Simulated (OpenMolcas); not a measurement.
# CH4ClGeO (SMILES [CH3][Ge]([OH])[Cl]): a chain of runs, part 2 of 4

OpenMolcas 26.06. The steps go on from the part before.

### Step 4. The energy along one coordinate at CASPT2(3,3)/ANO-R1 (sfX2C, RICD fitting, ipea shift 0.25 Eh, pt2 variant SS) (run 3)

step3.inp reads:

```
* CH4ClGeO CASPT2
>>> COPY $CurrDir/step2.RasOrb $Project.RasOrb
>>> ForEach K in (1, 2, 3, 4, 5, 6, 7, 8, 9)

&GATEWAY
 Coord = $CurrDir/point$K.xyz
 Basis = ANO-R1
 Group = NoSym
 RICD

&SEWARD

&RASSCF
 FileOrb = $Project.RasOrb
 Spin = 2
 Nactel = 3 0 0
 Inactive = 32
 Ras2 = 3
 OrbListing = Nothing
 OrbAppear = Compact

&CASPT2
 Imaginary = 0.2
 Frozen = 16
>>> EndDo
```

Run with:

```bash
$ export MOLCAS_MEM=1860
$ pymolcas step3.inp > step3.log
```

Standard output:

```text
--- Start Module: gateway ---

                                              &GATEWAY

                       available to each process: 1.9 GB of memory, 1 thread

++    Symmetry information:
      ---------------------

                    Character Table for C1

                             E
                    a        1  x, y, xy, Rz, z, xz, Ry, yz, Rx, I
--

++    Basis set information:
      ----------------------

      Basis set label: C.ANO-R...3S2P1D.

      Electronic valence basis set:
      ------------------
      Associated Effective Charge   6.000000 au
      Associated Actual Charge      6.000000 au
      Nuclear Model: Finite nucleus - Gaussian distribution
        Gaussian exponent, Xi/bohr**(-2):  6.80775E+08

      Shell  nPrim  nBasis  Cartesian Spherical Contaminant
         s      12       3        X
         p       7       2        X
         d       3       1                 X

      Basis set label: GE.ANO-R...5S4P3D1F.

      Electronic valence basis set:
      ------------------
      Associated Effective Charge  32.000000 au
      Associated Actual Charge     32.000000 au
      Nuclear Model: Finite nucleus - Gaussian distribution
        Gaussian exponent, Xi/bohr**(-2):  2.52356E+08

      Shell  nPrim  nBasis  Cartesian Spherical Contaminant
         s      20       5        X
         p      15       4        X
         d       9       3                 X
         f       6       1                 X

      Basis set label: O.ANO-R...3S2P1D.

      Electronic valence basis set:
      ------------------
      Associated Effective Charge   8.000000 au
      Associated Actual Charge      8.000000 au
      Nuclear Model: Finite nucleus - Gaussian distribution
        Gaussian exponent, Xi/bohr**(-2):  5.86314E+08

      Shell  nPrim  nBasis  Cartesian Spherical Contaminant
         s      13       3        X
         p       8       2        X
         d       4       1                 X

      Basis set label: CL.ANO-R...4S3P1D.

      Electronic valence basis set:
      ------------------
      Associated Effective Charge  17.000000 au
      Associated Actual Charge     17.000000 au
      Nuclear Model: Finite nucleus - Gaussian distribution
        Gaussian exponent, Xi/bohr**(-2):  3.84638E+08

      Shell  nPrim  nBasis  Cartesian Spherical Contaminant
         s      17       4        X
         p      11       3        X
         d       7       1                 X

      Basis set label: H.ANO-R...2S1P.

      Electronic valence basis set:
      ------------------
      Associated Effective Charge   1.000000 au
      Associated Actual Charge      1.000000 au
      Nuclear Model: Finite nucleus - Gaussian distribution
        Gaussian exponent, Xi/bohr**(-2):  2.12482E+09

      Shell  nPrim  nBasis  Cartesian Spherical Contaminant
         s       7       2        X
         p       4       1        X
--

++    Molecular structure info:
      -------------------------

                    ************************************************
                    **** Cartesian Coordinates / bohr, angstrom ****
                    ************************************************

     Center  Label                x              y              z                     x              y              z
        1      C1               0.391829       2.154613       0.027805              0.207347       1.140172       0.014714
        2      GE2             -0.990506      -1.225351       0.629872             -0.524153      -0.648428       0.333314
        3      O3               1.350398      -2.843282       1.662959              0.714600      -1.504600       0.880000
[... 4 lines of this table left out ...]
        8      H8               1.104734      -4.635876       1.506301              0.584600      -2.453200       0.797100

                    ***************************************
                    *    InterNuclear Distances / bohr    *
                    ***************************************

               1 C1            2 GE2           3 O3            4 CL4           5 H5            6 H6
    1 C1       0.000000
    2 GE2      3.701012        0.000000
    3 O3       5.345235        3.027342        0.000000
    4 CL4      6.377077        4.127653        5.785894        0.000000
    5 H5       2.059217        4.790253        5.796060        8.178520        0.000000
    6 H6       2.062752        4.739370        5.651916        6.540596        3.377148        0.000000
    7 H7       2.057246        4.807659        7.097379        6.705734        3.376953        3.380049
    8 H8       6.986052        4.097540        1.816119        5.785606        7.585404        7.196030

               7 H7            8 H8
    7 H7       0.000000
    8 H8       8.601278        0.000000

                    *******************************************
                    *    InterNuclear Distances / angstrom    *
                    *******************************************

               1 C1            2 GE2           3 O3            4 CL4           5 H5            6 H6
    1 C1       0.000000
    2 GE2      1.958491        0.000000
    3 O3       2.828576        1.602000        0.000000
    4 CL4      3.374604        2.184260        3.061763        0.000000
    5 H5       1.089691        2.534893        3.067143        4.327887        0.000000
    6 H6       1.091562        2.507966        2.990865        3.461134        1.787110        0.000000
    7 H7       1.088647        2.544104        3.755771        3.548522        1.787006        1.788645
    8 H8       3.696859        2.168325        0.961049        3.061611        4.014023        3.807975

[... 150 lines left out ...]
      Convergence after 24 iterations
[... 12 lines left out ...]
      conf/sym  111     Coeff  Weight
[... 14 lines left out ...]
      RASSCF energy for state  1                  -2673.29175489
[... 42 lines left out ...]
      Dipole Moment (debye):
[... 134 lines left out ...]
      Imaginary shift                            0.20
[... 49 lines left out ...]
      Total energy:           -2674.2152642183
[... 307 lines left out ...]
                                         RASSCF iterations: Energy and convergence statistics
[... 22 lines left out ...]
      energy=   -2673.311790
[... 11 lines left out ...]
++    Final optimization conditions:
[... 17 lines left out ...]
      Von Neumann Entropy (Root   1) =  0.58112
[... 121 lines left out ...]
 ###    WARNING: User changed nr of frozen orbitals.                         ###
[... 89 lines left out ...]
      Reference energy:       -2673.3117897125
[... 245 lines left out ...]
      Nuclear repulsion energy =  354.25848177
[... 89 lines left out ...]
      printout of CI-coefficients larger than  0.05 for root  1
[... 10 lines left out ...]
      *                                                    Final results                                                     *
[... 19 lines left out ...]
::    RASSCF root number  1 Total energy:  -2673.30026615
[... 110 lines left out ...]
      Spin density orbitals for root   1 are written to the SPDORB.1 file
[... 99 lines left out ...]
  FINAL CASPT2 RESULT:
[... 28 lines left out ...]
::    CASPT2 Root  1     Total energy:  -2674.21856416
[... 303 lines left out ...]
      Note: transformation to natural orbitals
[... 11 lines left out ...]
      Natural orbitals and occupation numbers for root  1
[... 20 lines left out ...]
      Final state energy(ies):
[... 112 lines left out ...]
      Natural orbitals for root   1 are written to the RASORB.1 file
[... 72 lines left out ...]
 Compute H0 matrices for state    1
[... 35 lines left out ...]
      Reference weight:           0.81493
[... 315 lines left out ...]
      Convergence after 24 iterations
[... 12 lines left out ...]
      conf/sym  111     Coeff  Weight
[... 16 lines left out ...]
      RASSCF energy for state  1                  -2673.23166443
[... 42 lines left out ...]
      Dipole Moment (debye):
[... 135 lines left out ...]
      Imaginary shift                            0.20
[... 49 lines left out ...]
      Total energy:           -2674.1370176471
[... 310 lines left out ...]
                                         RASSCF iterations: Energy and convergence statistics
[... 22 lines left out ...]
      energy=   -2673.230104
[... 11 lines left out ...]
++    Final optimization conditions:
[... 17 lines left out ...]
      Von Neumann Entropy (Root   1) =  0.69110
[... 124 lines left out ...]
 ###    WARNING: User changed nr of frozen orbitals.                         ###
[... 88 lines left out ...]
      Reference energy:       -2673.2301035584
[... 245 lines left out ...]
      Nuclear repulsion energy =  309.72553494
[... 89 lines left out ...]
      printout of CI-coefficients larger than  0.05 for root  1
[... 9 lines left out ...]
      *                                                    Final results                                                     *
[... 19 lines left out ...]
::    RASSCF root number  1 Total energy:  -2673.23064079
[... 113 lines left out ...]
      Spin density orbitals for root   1 are written to the SPDORB.1 file
[... 98 lines left out ...]
  FINAL CASPT2 RESULT:
[... 30 lines left out ...]
::    CASPT2 Root  1     Total energy:  -2674.12046722
[... 303 lines left out ...]
      Note: transformation to natural orbitals
[... 8 lines left out ...]
      Natural orbitals and occupation numbers for root  1
[... 20 lines left out ...]
      Final state energy(ies):
[... 115 lines left out ...]
      Natural orbitals for root   1 are written to the RASORB.1 file
[... 72 lines left out ...]
 Compute H0 matrices for state    1
[... 34 lines left out ...]
      Reference weight:           0.82192
[... 318 lines left out ...]
      Convergence after 11 iterations
[... 12 lines left out ...]
      conf/sym  111     Coeff  Weight
[... 14 lines left out ...]
      RASSCF energy for state  1                  -2673.22938273
[... 42 lines left out ...]
      Dipole Moment (debye):
[... 67 lines left out ...]
      NBO located      1.000 non-bonded electrons on atom GE2
      NBO located      1.000 non-bonded electrons on atom GE2
      NBO located      0.999 non-bonded electrons on atom O3
      NBO located      1.014 non-bonded electrons on atom CL4
      NBO located      0.999 non-bonded electrons on atom CL4
      NBO located      1.000 non-bonded electrons on atom CL4
      NBO located      1.000 non-bonded electrons on atom CL4
      NBO located      1.000 non-bonded electrons on atom CL4
      NBO located      1.000 non-bonded electrons on atom CL4
      The remaining   12.063 electrons are to be considered as diffuse
--

--

      Average orbitals are written to the RASORB file
      Natural orbitals for root   1 are written to the RASORB.1 file
      Spin density orbitals for root   1 are written to the SPDORB.1 file

--- Stop Module: rasscf /rc=_RC_ALL_IS_WELL_ ---
--- Module rasscf spent 3 seconds ---

--- Start Module: caspt2 ---

                                              &CASPT2

                       available to each process: 1.9 GB of memory, 1 thread

 ###############################################################################
 ###    WARNING: User changed nr of frozen orbitals.                         ###
 ###############################################################################

++    Wave function specifications:
      -----------------------------

      Number of closed shell electrons          32
      Number of electrons in active shells       3
      Max number of holes in RAS1 space          0
      Max number of electrons in RAS3 space      0
      Number of inactive orbitals               16
      Number of active orbitals                  3
      Number of secondary orbitals              70
      Spin quantum number                      0.5
      State symmetry                             1
      Number of CSFs                             8
      Number of CASSCF root(s) available         1
      CASPT2 state passed to geometry opt.       1
      A file JOBMIX will be created
      This is a CASSCF or RASSCF reference function
--

++    Orbital specifications:
      -----------------------

      Symmetry species                           1
                                                 a
      Frozen orbitals                           16
      Inactive orbitals                         16
      Active orbitals                            3
      Secondary orbitals                        70
      Deleted orbitals                           0
      Number of basis functions                105
--

++    CASPT2 specifications:
      ----------------------

      Type of calculation                        SS-CASPT2
      Fock operator                              state-specific
      IPEA shift                                 0.25
      Real shift                                 0.00
      Imaginary shift                            0.20
      The input orbitals will be transformed to quasi-canonical
--

--------------------------------------------------------------------------------
 Estimated memory requirements:
  POLY3 :                   250248
  RHS:                      957604
  SIGMA :                   925920
  PRPCTL:                        0
 Available workspace:    232483118

++ CASPT2 computation for group   1

********************************************************************************
 Multi-State initialization phase begins for group   1
--------------------------------------------------------------------------------
********************************************************************************
 Compute H0 matrices for state    1
--------------------------------------------------------------------------------
--------------------------------------------------------------------------------
 H0 matrices have been computed.

********************************************************************************
  CASPT2 EQUATION SOLUTION
--------------------------------------------------------------------------------

  Total nr of CASPT2 parameters:
   Before reduction:      962533
   After  reduction:      947522

 Variance of |WF0>:       6.4936162385

 The contributions to the second order correlation energy in atomic units.
-----------------------------------------------------------------------------------------------------------------------------
  IT.      VJTU        VJTI        ATVX        AIVX        VJAI        BVAT        BJAT        BJAI        TOTAL       RNORM
-----------------------------------------------------------------------------------------------------------------------------
   1    -0.000000   -0.000326   -0.000001   -0.016431   -0.020593   -0.008504   -0.075577   -0.762491   -0.883924    0.007105
   2    -0.000000   -0.000347   -0.000001   -0.016539   -0.020748   -0.008680   -0.075766   -0.762937   -0.885018    0.001368
   3    -0.000000   -0.000351   -0.000001   -0.016538   -0.020758   -0.008679   -0.075749   -0.762929   -0.885005    0.000353
   4    -0.000000   -0.000352   -0.000001   -0.016536   -0.020754   -0.008676   -0.075740   -0.762909   -0.884968    0.000088
   5    -0.000000   -0.000352   -0.000001   -0.016536   -0.020754   -0.008676   -0.075740   -0.762909   -0.884969    0.000021
   6    -0.000000   -0.000352   -0.000001   -0.016536   -0.020754   -0.008676   -0.075741   -0.762911   -0.884971    0.000004
-----------------------------------------------------------------------------------------------------------------------------

  FINAL CASPT2 RESULT:

      Reference energy:       -2673.2293827382
      E2 (Non-variational):      -0.8849709416
      Shift correction:          -0.0031587165
      E2 (Variational):          -0.8881296581
      Total energy:           -2674.1175123963
      Residual norm:              0.0000007457
      Reference weight:           0.82196

      Contributions to the CASPT2 correlation energy
      Active & Virtual Only:         -0.0086769802
      One Inactive Excited:          -0.0922777913
      Two Inactive Excited:          -0.7840161701

++ Denominators, etc.
--------------------------------------------------------------------------------------------------------------
 Report on small energy denominators, large coefficients, and large energy contributions.
CASE  SYMM ACTIVE-MIX  NON-ACTIVE INDICES          DENOMINATOR     RHS VALUE       COEFFICIENT     CONTRIBUTION
VJTU     1  Mu1.0001  In1.031                       0.27371999      0.00000131     -0.00000646     -0.00000000
VJTU     1  Mu1.0001  In1.032                       0.26150219     -0.00000021      0.00000756     -0.00000000
AIVX     1  Mu1.0003  In1.022 Se1.084               4.07615003      0.10328026     -0.02516358     -0.00259890
[... 11 lines of this table left out ...]
BJAIM    1  Se1.055 In1.031 Se1.055 In1.032         2.40600572     -0.11727447      0.04849058     -0.00568671
--

   (Skipping property calculation,
    use PROP keyword to activate)
--

  Total CASPT2 energies:
::    CASPT2 Root  1     Total energy:  -2674.11751240

  A NEW JOBIPH FILE NAMED 'JOBMIX' IS PREPARED.
********************************************************************************
--- Stop Module: caspt2 /rc=_RC_ALL_IS_WELL_ ---
--- Module caspt2 spent 1 second ---

>>> END FOREACH

.##################.
.# Happy landing! #.
.##################.

    Timing: Wall=121.10 User=112.14 System=8.80
```

Wall time 2 min (1 thread of Intel Xeon 6975P-C (Granite Rapids), shared host); peak memory 0.16 GiB.

The scan, from its lowest point:

| O3–Ge2 (Å) | energy (kJ/mol) |
| --- | --- |
| 1.602 | 45.4 |
| 1.780 | 0.0 |
| 1.958 | 36.7 |
| 2.225 | 135.6 |
| 2.580 | 250.8 |
| 3.025 | 288.6 |
| 3.559 | 294.3 |
| 4.271 | 298.7 |
| 5.339 | 302.0 |

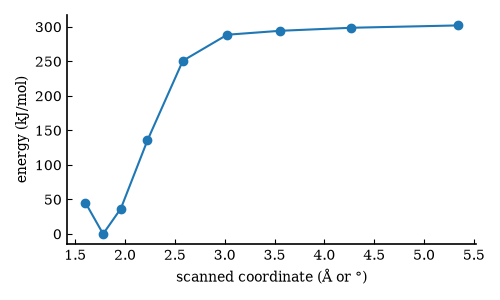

Energy along the scan.

[end of part 2 of 4]
